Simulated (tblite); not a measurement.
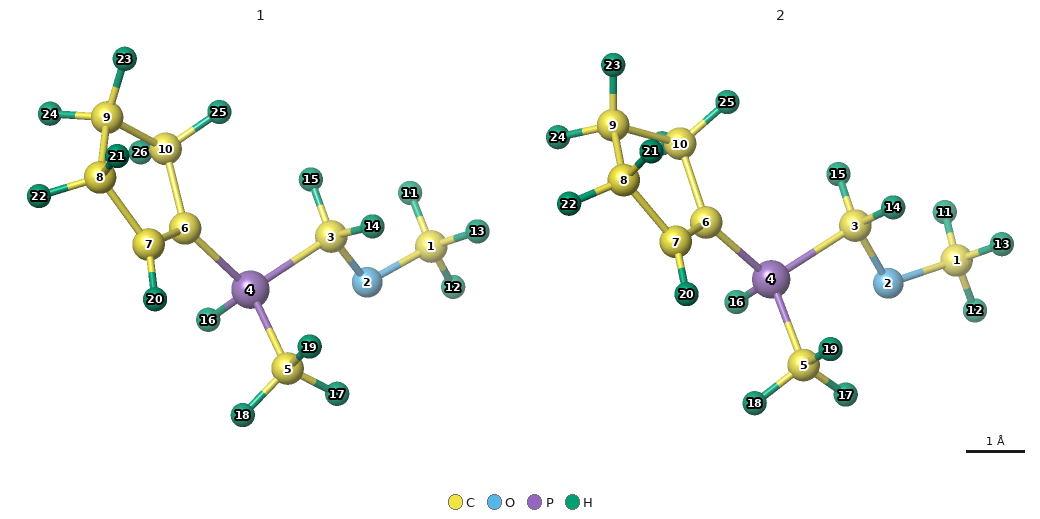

Two geometries of C$_{8}$H$_{16}$OP (charge +1), drawn at one scale. One is the start of a relaxation, the other its converged end. A ball-and-stick model, seen from a free direction.

These are results of GFN2-xTB geometry optimisation, gas phase (tblite 0.8.0), not measurements. 

Which geometry has the lower energy?

Answer. Structure 2 is the relaxed one. The atom that moves furthest after the best rigid fit is H23 (0.56 Å). Largest moves by element: H 0.56 Å, C 0.28 Å, P 0.19 Å, O 0.16 Å. Near-neighbour distances that change, for instance: C8–C9 1.488 → 1.540 Å, C9–C10 1.498 → 1.539 Å, O2–C3 1.366 → 1.402 Å, C10–H25 1.127 → 1.093 Å. Among the angles between lasting bonds that change: O2–C3–P4 108.3° → 98.5°, C3–P4–H16 108.2° → 102.3°, P4–C3–H14 106.9° → 112.0°. After 115 geometry steps the energy has fallen by 0.477 eV.

Cost: the GFN2-xTB geometry optimisation behind this (26 atoms in its input) took 0.94 s (wall time) on one thread of Arm Neoverse V2, with a peak memory of 0.18 GiB. The host was shared with other jobs, which can slow a run.
